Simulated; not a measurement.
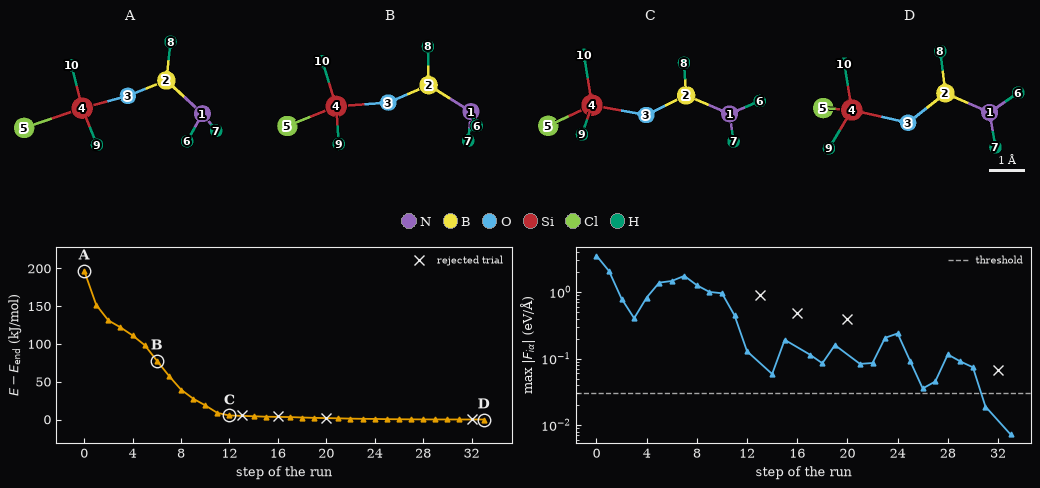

Frames of a relaxation of BSiNH₅OCl (coarse preliminary run), marked on the history of the run. The picture is a ball-and-stick view, seen face on.

The start comes from a force field.

Computed with RKS PBE-D4/def2-SVP. (force threshold 0.03 eV/Å; at most 200 steps)

Describe the path.

H6 moves most after the best rigid fit: 2.34 Å. By element the largest moves are H 2.34 Å, O 1.51 Å, Cl 0.95 Å, N 0.53 Å, B 0.42 Å, Si 0.37 Å. Near-neighbour distances that change, for instance: O3–Si4 1.804 → 1.669 Å, N1–B2 1.500 → 1.402 Å, B2–O3 1.484 → 1.390 Å, N1–H7 1.091 → 1.021 Å. Bond angles that change, for instance: B2–O3–Si4 102.8° → 129.0°, B2–N1–H7 105.9° → 122.6°, H6–N1–H7 101.9° → 114.7°. Among other motions, groups turn about O3–Si4 by about 95°, B2–O3 by about 95°. After 29 accepted moves (33 points after the start) the energy has fallen by 197.2 kJ/mol. Largest force component: 3.5 eV/Å at the start, 0.0073 eV/Å at the end. The line search rejected the trial steps at points 13, 16, 20, 32 of the run, counted from 0. The forces were under the threshold at step 31 (counted from 0), but the run went on from there. From step 0 to 6: H6 moves most (0.96 Å), energy −119.1 kJ/mol. From step 6 to 12: H6 moves most (1.15 Å), energy −72.8 kJ/mol. From step 12 to 33: H8 moves most (0.97 Å), energy −5.31 kJ/mol.

| step | E − E(0), kJ/mol | largest force component, eV/Å | note |
| --- | --- | --- | --- |
| 0 | 0.00 | 3.5249 |  |
| 1 | -45.50 | 2.0676 |  |
| 2 | -65.99 | 0.7942 |  |
| 3 | -75.17 | 0.4044 |  |
| 4 | -85.89 | 0.8288 |  |
| 5 | -98.70 | 1.3872 |  |
| 6 | -119.11 | 1.4684 |  |
| 7 | -139.33 | 1.7533 |  |
| 8 | -157.60 | 1.2662 |  |
| 9 | -169.55 | 1.0051 |  |
| 10 | -178.45 | 0.9604 |  |
| 11 | -188.46 | 0.4466 |  |
| 12 | -191.91 | 0.1287 |  |
| 14 | -192.91 | 0.0586 |  |
| 15 | -193.53 | 0.1916 |  |
| 16 | -193.12 | 0.4799 | rejected |
| 17 | -194.01 | 0.1150 |  |
| 18 | -194.58 | 0.0851 |  |
| 20 | -194.66 | 0.3957 | rejected |
| 21 | -195.67 | 0.0832 |  |
| 22 | -196.08 | 0.0858 |  |
| 23 | -196.32 | 0.2053 |  |
| 25 | -196.78 | 0.0918 |  |
| 26 | -196.91 | 0.0355 |  |
| 27 | -197.03 | 0.0453 |  |
| 28 | -197.10 | 0.1154 |  |
| 29 | -197.17 | 0.0906 |  |
| 31 | -197.22 | 0.0190 |  |
| 32 | -197.19 | 0.0673 | rejected |
| 33 | -197.22 | 0.0073 |  |

A run of the calculation behind this (10 atoms in its input) took 44 s of wall time on 4 threads of Arm Neoverse V1. Launch command: `dft run in.yaml --threads 4 --pin off --events-out ev --progress --plain --max-ram 10444MiB`. The host was shared, so the time is rough. The program was a development build.
